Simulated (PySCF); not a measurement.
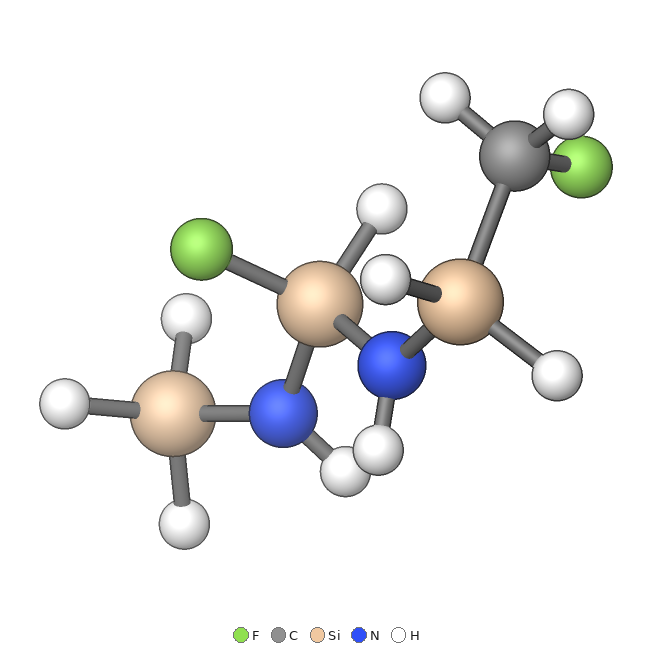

The computed structure is the end point of a GFN2-xTB optimisation. No frequency run is at hand to confirm it as a minimum. Properties computed with PBE0/pcSseg-1, gas phase (PySCF 2.14.0).

Question: Estimate the dipole moment.

Answer: 1.73 D.

Question: Give the HOMO–LUMO gap at this level.

Answer: 8.09 eV.

Question: Give the HOMO energy (Kohn–Sham orbital) at this level.

Answer: −7.74 eV.

The geometry is semi-empirical. Around Si such bond lengths and angles can be off by a tenth of an ångström or more and by several degrees, and values that hang on the shape move with them.

Time and hardware: the PBE0/pcSseg-1 NMR shielding run behind this (18 atoms in its input) took 67 s (wall time) on one thread of Arm Neoverse N1, with a peak memory of 0.86 GiB. The host was shared with other jobs.
